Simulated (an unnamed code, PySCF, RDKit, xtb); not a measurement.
# TiNH2Br3: which of the isomers drawn lies lowest?, part 2 of 2

A sample of isomers of TiNH2Br3 is drawn. Aim: find which of them has the lowest free energy at 298.15 K, then its properties. The sample is small against all isomers, and the most stable one of this formula need not be in it. One structure proposed beforehand is put among the starts (marked given), to see whether the search confirms or beats it.

xtb, the unnamed code and PySCF; isolated molecules. The steps go on from the part before.

## Step 11: c337 at CCSD(T)/def2-SVP

Input file input.yaml:

```yaml
crystal:
  periodic: [false, false, false]
  atoms:
    - {symbol: Br, position_ang: [2.147045, -1.913289, -0.078031]}
    - {symbol: Br, position_ang: [-1.653924, -1.117174, -0.837936]}
    - {symbol: Br, position_ang: [1.412551, 1.582242, -2.061268]}
    - {symbol: "N", position_ang: [-0.385072, 0.680933, 0.778214]}
    - {symbol: Ti, position_ang: [0.628848, -0.234304, -0.767660]}
    - {symbol: H, position_ang: [-1.143282, 1.355560, 0.649458]}
    - {symbol: H, position_ang: [-0.397279, 0.339797, 1.743403]}
basis:
  gaussian:
    orbitals: def2-SVP
magnetization:
  spin_polarized: true
  initial_magnetization: 2
correlation:
  method: ccsd_t
  frozen_orbitals: {Ti: 5, "N": 1, Br: 9, H: 0}
scf:
  omitted_lower_state_checks: [cluster_reference]
```

Run with:

```sh
$ dft run input.yaml --threads 2 --pin off --max-ram 6090MiB --events-out events.jsonl --progress --plain --runs-dir runs
```

What it wrote:

```text
Warning: RAYON_NUM_THREADS=2 ignored (pool sized by the plan → 2); use --threads N
Functional definition: HF
  name "HF"
  exchange = exact_x
  correlation = 0
these checks for a lower state are left out or cut short: cluster_reference
1515 factors; integrals over basis functions are off by at most 1.2e-3 eV
mean field evaluation 1: about -234562.3062 eV, gradient 3.1e1 eV
mean field evaluation 2: about -234562.3962 eV, gradient 3.1e1 eV
mean field evaluation 4: about -234571.3930 eV, gradient 8.7e0 eV
mean field evaluation 8: about -234572.7601 eV, gradient 6.7e-1 eV
mean field evaluation 16: about -234572.8118 eV, gradient 3.0e-3 eV
mean field evaluation 32: about -234572.7442 eV, gradient 2.1e-1 eV
mean field evaluation 64: about -234572.8104 eV, gradient 1.4e-1 eV
mean field evaluation 96: about -234571.3433 eV, gradient 7.6e0 eV
mean field evaluation 128: about -234571.2829 eV, gradient 8.7e0 eV
mean field -234572.81177344 eV, -8620.3918335116 hartree, gradient 6.0e-6 eV, S^2 2.017416; 10 other end points of the search recorded, 0 dependent functions left out
33 core orbitals not correlated: weight in the atoms' cores, before any rotation towards them, 1.000 or more for the frozen orbitals, at most 0.000 for the correlated occupied ones
reference -234572.81177344 eV, -8620.3918335116 hartree; 36, 34 occupied and 82, 84 virtual orbitals, 1515 factors
second order -29.23900531 eV of doubles, -0.00000000 eV of singles
cycle   1  -29.17574420 eV  change    6.3e-2 eV  update   1.7e-1
cycle   2  -29.80623662 eV  change   -6.3e-1 eV  update   8.1e-2
cycle   3  -30.11432642 eV  change   -3.1e-1 eV  update   4.7e-2
cycle   4  -30.12232482 eV  change   -8.0e-3 eV  update   2.1e-2
cycle   5  -30.10506321 eV  change    1.7e-2 eV  update   1.1e-2
cycle   6  -30.11716684 eV  change   -1.2e-2 eV  update   6.5e-3
cycle   7  -30.12070333 eV  change   -3.5e-3 eV  update   3.3e-3
cycle   8  -30.12044712 eV  change    2.6e-4 eV  update   1.6e-3
cycle   9  -30.12172264 eV  change   -1.3e-3 eV  update   9.7e-4
cycle  10  -30.12127053 eV  change    4.5e-4 eV  update   7.1e-4
cycle  11  -30.12091830 eV  change    3.5e-4 eV  update   5.8e-4
cycle  12  -30.12145571 eV  change   -5.4e-4 eV  update   5.2e-4
cycle  13  -30.12119701 eV  change    2.6e-4 eV  update   4.7e-4
cycle  14  -30.12163037 eV  change   -4.3e-4 eV  update   4.1e-4
cycle  15  -30.12174547 eV  change   -1.2e-4 eV  update   3.3e-4
cycle  16  -30.12149630 eV  change    2.5e-4 eV  update   2.8e-4
cycle  17  -30.12153238 eV  change   -3.6e-5 eV  update   2.6e-4
cycle  18  -30.12157879 eV  change   -4.6e-5 eV  update   2.4e-4
cycle  19  -30.12159981 eV  change   -2.1e-5 eV  update   2.3e-4
cycle  20  -30.12172738 eV  change   -1.3e-4 eV  update   2.1e-4
cycle  21  -30.12175355 eV  change   -2.6e-5 eV  update   1.8e-4
cycle  22  -30.12158602 eV  change    1.7e-4 eV  update   1.3e-4
cycle  23  -30.12155056 eV  change    3.5e-5 eV  update   9.8e-5
cycle  24  -30.12154682 eV  change    3.7e-6 eV  update   7.5e-5
```

Wall time 12 min (2 threads of Arm Neoverse V2, shared host).

Not all finalists finished at this level, so the ranking falls back on PBE0-D4/def2-SVP.

For c341 the log finds that unrestricted Hartree-Fock orbitals lie lower, a sign to watch the closed-shell reference there.

## Step 12: The ranking

Energies in kcal/mol from c119b; G adds the thermal terms to the PBE0-D4/def2-SVP energy. The columns left of the relaxed level are at the tight-binding geometries.

```tsv
label	SMILES	spin	HF/STO-3G	r2SCAN-D4/def2-SVP	PBE0-D4/def2-SVP	G	share at equilibrium	T1
c119b	[NH2][Ti]([Br])([Br])[Br]	singlet	0.0	0.0	0.0	0.0	100.0 %	0.017
c337	[NH2][Ti]([Br])([Br])[Br]	triplet	118.1	63.3	44.4	43.4	< 0.1 %	–
c341	[NH][Ti]([Br])([Br])[BrH] ‡	singlet	98.7	57.5	52.0	48.6	< 0.1 %	0.015
```

‡ marks the bonded skeleton alone, with all bonds drawn single: no Lewis structure was assigned that passes a check against the bond lengths.

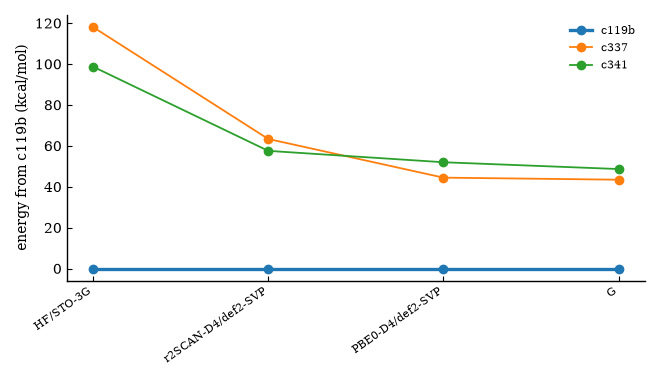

The finalists at each level, measured from c119b.

Lowest found: c119b, `[NH2][Ti]([Br])([Br])[Br]`, a singlet. Bond lengths: Br1–Ti5 2.330 Å, Br2–Ti5 2.331 Å, Br3–Ti5 2.341 Å, N4–Ti5 1.817 Å, N4–H6 1.019 Å, N4–H7 1.019 Å. Angles: Br1–Ti5–Br2 114.2°, Br1–Ti5–Br3 110.1°, Br1–Ti5–N4 107.0°, Br2–Ti5–Br3 109.6°, Br2–Ti5–N4 107.1°, Br3–Ti5–N4 108.6°, Ti5–N4–H6 124.1°, Ti5–N4–H7 124.1°, H6–N4–H7 111.7°.

```xyz
7

Br    0.9490   -1.6149    0.1259
Br    2.3441    1.6489   -1.5225
Br   -1.4192    1.0852   -1.1992
N     0.7204    1.4704    1.4030
Ti    0.6705    0.6710   -0.2277
H     0.9738    2.4457    1.5528
H     0.4490    1.0137    2.2721
```

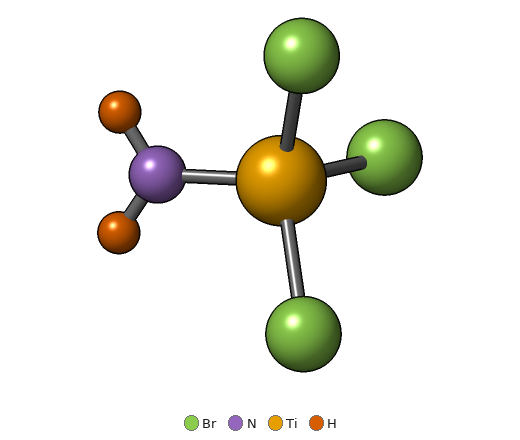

The lowest structure found, seen from a chosen angle (bromine green, nitrogen purple, titanium amber, hydrogen orange).

## Step 13: Density, orbitals and dipole (PBE0/def2-SVPD)

Input file input.yaml:

```yaml
crystal:
  periodic: [false, false, false]
  atoms:
    - symbol: Br
      position_ang: [0.949041, -1.614893, 0.125949]
    - symbol: Br
      position_ang: [2.344105, 1.648901, -1.522492]
    - symbol: Br
      position_ang: [-1.419245, 1.085233, -1.199153]
    - symbol: N
      position_ang: [0.720356, 1.470401, 1.402994]
    - symbol: Ti
      position_ang: [0.670506, 0.670986, -0.227707]
    - symbol: H
      position_ang: [0.973800, 2.445697, 1.552750]
    - symbol: H
      position_ang: [0.448984, 1.013724, 2.272113]
basis:
  gaussian: {orbitals: def2-SVPD}
hamiltonian: {xc: pbe0}
output: {forces: true, orbitals: {seedname: orbitals}}
```

Run with:

```sh
$ dft run input.yaml --threads 2 --pin off --max-ram 6090MiB --events-out events.jsonl --progress --plain --runs-dir runs
```

What it wrote, cut to the lines that bear on the results:

```text
Warning: RAYON_NUM_THREADS=2 ignored (pool sized by the plan → 2); use --threads N
[... 2 set-up lines as earlier in the session ...]
[...]
1889 factors; integrals over basis functions are off by at most 1.0e-3 eV
[...]
mean field -234722.64532971 eV, -8625.8981151433 hartree, gradient 1.4e-5 eV, S^2 0.000000; 0 other end points of the search recorded, 0 dependent functions left out
[...]
reference -234722.64538101 eV, -8625.8981170287 hartree; 68, 68 occupied and 125, 125 virtual orbitals, 1889 factors
Total energy: -234722.64538101 eV, -8625.8981170287 hartree
Atom 0 at     0.949041    -1.614893     0.125949 Å, force     0.011130    -0.096270     0.009457 eV/Å
Atom 1 at     2.344105     1.648901    -1.522492 Å, force     0.068952     0.037784    -0.059387 eV/Å
Atom 2 at    -1.419245     1.085233    -1.199153 Å, force    -0.090776     0.014030    -0.049789 eV/Å
Atom 3 at     0.720356     1.470401     1.402994 Å, force     0.013210     0.169315     0.343104 eV/Å
Atom 4 at     0.670506     0.670986    -0.227707 Å, force    -0.000826    -0.079675    -0.158366 eV/Å
Atom 5 at     0.973800     2.445697     1.552750 Å, force    -0.021032    -0.078700    -0.015126 eV/Å
Atom 6 at     0.448984     1.013724     2.272113 Å, force     0.019341     0.033517    -0.069893 eV/Å
Dipole moment:     0.070279     0.248643     0.572042 e Å
```

Wall time 16 s (2 threads of Arm Neoverse V2, shared host); peak memory 0.8 GiB.

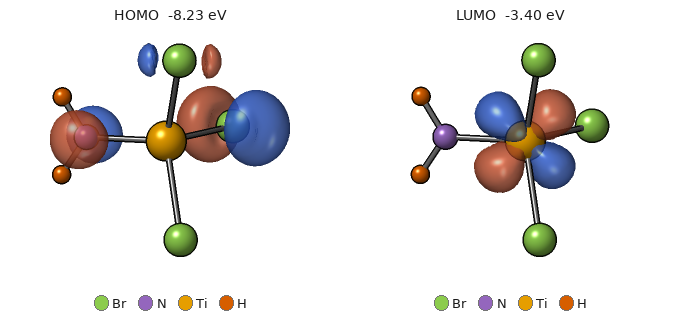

Frontier orbitals of this run, surfaces at ±0.2 Å^-3/2.

## Step 14: Electronic excitations (TD-PBE0/def2-SVPD)

An in-house driver calls PySCF's response routines at TD-PBE0/def2-SVPD; it has no typed input.

What it wrote:

```text
coarse grid: 39512 points
cycle   1  E = -8625.7679902803  dE = -2.836e+00  |g| = 6.950e-01  |ddm| = 3.812e+00
cycle   2  E = -8620.6301238418  dE =  5.138e+00  |g| = 5.511e+00  |ddm| = 3.831e+00
cycle   3  E = -8625.8075873874  dE = -5.177e+00  |g| = 6.445e-01  |ddm| = 2.825e+00
cycle   4  E = -8625.8806350961  dE = -7.305e-02  |g| = 2.493e-01  |ddm| = 4.941e-01
cycle   5  E = -8625.8979095769  dE = -1.727e-02  |g| = 3.073e-02  |ddm| = 3.012e-01
cycle   6  E = -8625.8980286361  dE = -1.191e-04  |g| = 1.617e-02  |ddm| = 4.724e-02
cycle   7  E = -8625.8980916769  dE = -6.304e-05  |g| = 2.992e-03  |ddm| = 1.895e-02
cycle   8  E = -8625.8980937955  dE = -2.119e-06  |g| = 7.037e-04  |ddm| = 4.753e-03
final grid: 74216 points
cycle   9  E = -8625.8981131335  dE =  9.876e-07  |g| = 2.199e-03  |ddm| = 4.923e-03
cycle  10  E = -8625.8980955142  dE =  1.762e-05  |g| = 8.450e-03  |ddm| = 1.075e-02
cycle  11  E = -8625.8981143802  dE = -1.887e-05  |g| = 3.853e-04  |ddm| = 8.652e-03
cycle  12  E = -8625.8981144171  dE = -3.692e-08  |g| = 2.474e-05  |ddm| = 5.541e-04
cycle  13  E = -8625.8981144173  dE = -2.001e-10  |g| = 2.314e-05  |ddm| = 4.844e-05
converged SCF energy = -8625.8981144173

Static polarisability (au): isotropic 114.876, principal 100.133 120.734 123.760

Singlet excitations
state   eV       nm        f      main configurations
  1   3.3185    373.6   0.00483   H->L 0.94
  2   3.6348    341.1   0.00287   H->L+1 0.61, H-1->L 0.36
  3   3.7373    331.7   0.01489   H-1->L 0.56, H->L+1 0.35
  4   3.8404    322.8   0.00001   H->L+2 0.96
  5   3.9640    312.8   0.01209   H-1->L+1 0.89
  6   4.1198    300.9   0.00381   H-2->L 0.83, H-1->L+2 0.11
  7   4.2704    290.3   0.01740   H-1->L+2 0.69
  8   4.3109    287.6   0.00456   H-3->L 0.49, H-2->L+1 0.30

Triplet excitations (Tamm-Dancoff, eV): 3.1855 3.3542 3.4608
```

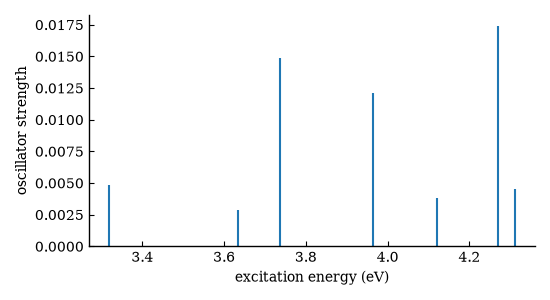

Vertical excitations as sticks.

The roots found:

```tsv
excited state	energy (eV)	strength
1	3.318	0.0048
2	3.635	0.0029
3	3.737	0.0149
4	3.840	0.0000
5	3.964	0.0121
6	4.120	0.0038
7	4.270	0.0174
8	4.311	0.0046
```

## Step 15: NMR shieldings (GIAO PBE0/pcSseg-1)

An in-house driver calls PySCF's response routines at GIAO PBE0/pcSseg-1; it has no typed input.

What it wrote:

```text
coarse grid: 39512 points
cycle   1  E = -8625.8810335826  dE = -3.243e+00  |g| = 1.380e+00  |ddm| = 3.255e+00
cycle   2  E = -8620.0584947588  dE =  5.823e+00  |g| = 6.476e+00  |ddm| = 2.751e+00
cycle   3  E = -8625.9943100343  dE = -5.936e+00  |g| = 6.106e-01  |ddm| = 2.524e+00
cycle   4  E = -8625.9567235603  dE =  3.759e-02  |g| = 6.128e-01  |ddm| = 7.089e-01
cycle   5  E = -8626.0377647606  dE = -8.104e-02  |g| = 7.986e-02  |ddm| = 4.679e-01
cycle   6  E = -8626.0391295939  dE = -1.365e-03  |g| = 2.541e-02  |ddm| = 7.624e-02
cycle   7  E = -8626.0392449665  dE = -1.154e-04  |g| = 8.626e-03  |ddm| = 2.010e-02
cycle   8  E = -8626.0392640397  dE = -1.907e-05  |g| = 7.479e-04  |ddm| = 6.992e-03
cycle   9  E = -8626.0392642091  dE = -1.694e-07  |g| = 3.271e-04  |ddm| = 1.133e-03
final grid: 74216 points
cycle  10  E = -8626.0392647175  dE =  2.346e-08  |g| = 8.386e-04  |ddm| = 1.530e-03
cycle  11  E = -8626.0392626485  dE =  2.069e-06  |g| = 3.181e-03  |ddm| = 2.631e-03
cycle  12  E = -8626.0392648634  dE = -2.215e-06  |g| = 2.225e-04  |ddm| = 2.071e-03
cycle  13  E = -8626.0392648722  dE = -8.833e-09  |g| = 3.553e-05  |ddm| = 2.076e-04
cycle  14  E = -8626.0392648725  dE = -2.365e-10  |g| = 1.399e-05  |ddm| = 3.500e-05
converged SCF energy = -8626.0392648725

GIAO shielding tensors (ppm)
atom      isotropic    diamagn.    paramagn.     s11        s22        s33       span
  0 Br     931.263    3124.792   -2193.530   -147.715    149.301   2792.202   2939.916
  1 Br     945.725    3124.307   -2178.582   -173.091    234.552   2775.714   2948.805
  2 Br    1108.135    3124.096   -2015.961   -373.992   1049.228   2649.169   3023.161
  3 N      -37.459     323.234    -360.693   -450.885    119.164    219.344    670.229
  4 Ti   -1162.642    1601.947   -2764.590  -1462.780  -1027.026   -998.122    464.658
  5 H       21.213      28.683      -7.470     10.112     25.894     27.634     17.522
  6 H       21.182      30.283      -9.100     10.155     25.947     27.445     17.290
```

Isotropic shieldings (absolute, not shifts; non-relativistic, which misses 10 ppm and more beside bromine and heavier atoms):

```tsv
atoms	shielding (ppm)
Br1	931.3
Br2	945.7
Br3	1108.1
N4	-37.5
Ti5	-1162.6
H6	21.21
H7	21.18
```

## Step 16: The cation at the same geometry (PBE0/def2-SVPD)

input.yaml, as its differences from that of step 13:

```diff
@@ -18,4 +18,9 @@
 basis:
-  gaussian: {orbitals: def2-SVPD}
-hamiltonian: {xc: pbe0}
-output: {forces: true, orbitals: {seedname: orbitals}}
+  gaussian:
+    orbitals: def2-SVPD
+total_charge: 1
+magnetization:
+  spin_polarized: true
+  initial_magnetization: 1
+hamiltonian:
+  xc: {name: PBE0}
```

Run with:

```sh
$ dft run input.yaml --threads 2 --pin off --max-ram 6090MiB --events-out events.jsonl --progress --plain --runs-dir runs
```

What it wrote, cut to the lines that bear on the results:

```text
Warning: RAYON_NUM_THREADS=2 ignored (pool sized by the plan → 2); use --threads N
[... 2 set-up lines as earlier in the session ...]
[...]
1889 factors; integrals over basis functions are off by at most 1.0e-3 eV
[...]
mean field -234712.71428420 eV, -8625.5331559525 hartree, gradient 2.5e-6 eV, S^2 0.792267; 7 other end points of the search recorded, 0 dependent functions left out
reference -234712.71435476 eV, -8625.5331585457 hartree; 68, 67 occupied and 125, 126 virtual orbitals, 1889 factors
Total energy: -234712.71435476 eV, -8625.5331585457 hartree
```

Wall time 1.8 min (2 threads of Arm Neoverse V2, shared host); peak memory 1.3 GiB.

Difference from the parent: 9.93 eV.

## Step 17: The anion at the same geometry (PBE0/def2-SVPD)

input.yaml, as its differences from that of step 16:

```diff
@@ -9,3 +9,3 @@
       position_ang: [-1.419245, 1.085233, -1.199153]
-    - symbol: N
+    - symbol: "N"
       position_ang: [0.720356, 1.470401, 1.402994]
@@ -20,3 +20,3 @@
     orbitals: def2-SVPD
-total_charge: 1
+total_charge: -1
 magnetization:
@@ -26 +26,3 @@
   xc: {name: PBE0}
+scf:
+  lower_state_search: off
```

Run with:

```sh
$ dft run input.yaml --threads 2 --pin off --max-ram 6090MiB --events-out events.jsonl --progress --plain --runs-dir runs
```

What it wrote, cut to the lines that bear on the results:

```text
Warning: RAYON_NUM_THREADS=2 ignored (pool sized by the plan → 2); use --threads N
[... 2 set-up lines as earlier in the session ...]
[...]
1889 factors; integrals over basis functions are off by at most 1.0e-3 eV
[...]
mean field -234724.83919439 eV, -8625.9787381835 hartree, gradient 8.5e-6 eV, S^2 0.754131; 0 other end points of the search recorded, 0 dependent functions left out
reference -234724.83923505 eV, -8625.9787396776 hartree; 69, 68 occupied and 124, 125 virtual orbitals, 1889 factors
Total energy: -234724.83923505 eV, -8625.9787396776 hartree
Checks for a lower state left out: stability, starts, cluster_reference, orbital_swaps, neighbouring_geometries, increment
```

It took 28 s on 2 threads of Arm Neoverse V2, shared host; peak memory 0.86 GiB.

Parent less the species with the added electron: 2.19 eV.

## Step 18: The triplet at the same geometry (PBE0/def2-SVPD)

Input file input.yaml:

```yaml
crystal:
  periodic: [false, false, false]
  atoms:
    - {symbol: Br, position_ang: [0.949041, -1.614893, 0.125949]}
    - {symbol: Br, position_ang: [2.344105, 1.648901, -1.522492]}
    - {symbol: Br, position_ang: [-1.419245, 1.085233, -1.199153]}
    - {symbol: N, position_ang: [0.720356, 1.470401, 1.402994]}
    - {symbol: Ti, position_ang: [0.670506, 0.670986, -0.227707]}
    - {symbol: H, position_ang: [0.973800, 2.445697, 1.552750]}
    - {symbol: H, position_ang: [0.448984, 1.013724, 2.272113]}
basis:
  gaussian: {orbitals: def2-SVPD}
magnetization: {spin_polarized: true, initial_magnetization: 2}
hamiltonian: {xc: pbe0}
```

Run with:

```sh
$ dft run input.yaml --threads 2 --pin off --max-ram 6090MiB --events-out events.jsonl --progress --plain --runs-dir runs
```

What it wrote:

```text
Warning: RAYON_NUM_THREADS=2 ignored (pool sized by the plan → 2); use --threads N
[... 2 set-up lines as earlier in the session ...]
  parameter a = 0.25
  parameter kappa = 0.804
  parameter beta = 0.06672455060314922
  exchange = (1 - a)*pbe_x(kappa = kappa, mu = beta*pi^2/3) + a*exact_x
  correlation = pbe_c(beta = beta)
1889 factors; integrals over basis functions are off by at most 1.0e-3 eV
mean field evaluation 1: about -234711.9733 eV, gradient 4.1e1 eV
mean field evaluation 2: about -234683.0774 eV, gradient 8.0e1 eV
mean field evaluation 4: about -234718.9478 eV, gradient 9.1e0 eV
mean field evaluation 8: about -234719.4437 eV, gradient 1.1e0 eV
mean field evaluation 16: about -234719.8724 eV, gradient 1.6e-1 eV
mean field evaluation 32: about -234719.7751 eV, gradient 5.7e-1 eV
mean field -234719.87282689 eV, -8625.7962275441 hartree, gradient 7.3e-6 eV, S^2 2.014101; 8 other end points of the search recorded, 0 dependent functions left out
reference -234719.87287513 eV, -8625.7962293168 hartree; 69, 67 occupied and 124, 126 virtual orbitals, 1889 factors
Total energy: -234719.87287513 eV, -8625.7962293168 hartree
```

Run time: 1.9 min. Hardware: 2 threads of Arm Neoverse V2, shared host; peak memory 1.2 GiB.

It lies 2.77 eV above the singlet.

## Step 19: What came out

What follows sums up all 2 parts.

```
                                           quantity                                                                  value
                             lowest structure found                                     [NH2][Ti]([Br])([Br])[Br], singlet
                                      next finalist          [NH2][Ti]([Br])([Br])[Br], triplet, 43.4 kcal/mol higher in G
          share at equilibrium, among the finalists                                                                100.0 %
                                             funnel  6 starts, 3 minima at GFN2-xTB, 4 screening runs, 3 relaxed, 3 ranked
                     dipole moment (PBE0/def2-SVPD)                                                                 3.01 D
                       HOMO energy (PBE0/def2-SVPD)                                                               -8.23 eV
                       LUMO energy (PBE0/def2-SVPD)                                                               -3.40 eV
                     HOMO–LUMO gap (PBE0/def2-SVPD)                                                                4.83 eV
              lowest excitation (TD-PBE0/def2-SVPD)                                                    3.32 eV (f = 0.005)
       strongest of the states computed, same level                                                    4.27 eV (f = 0.017)
lowest triplet excitation, same level, Tamm-Dancoff                                                                3.19 eV
                         vertical ionisation energy                                                                9.93 eV
                         vertical electron affinity                                                                2.19 eV
                      vertical triplet less singlet                                                               +2.77 eV
```

In words: `[NH2][Ti]([Br])([Br])[Br]` comes out lowest. Among the finalists first place is clear (43.4 kcal/mol); structures outside the list aren't covered. HF/STO-3G and r2SCAN-D4/def2-SVP already put its bonding pattern lowest among the structures in one piece. The structure proposed beforehand is the winner. The search is not exhaustive (a finite list of starts, one conformer a finalist), so a lower isomer can't be ruled out. Only 1 drawn pattern was tried, so whole families of isomers are missing, and the result ranks this sample alone.
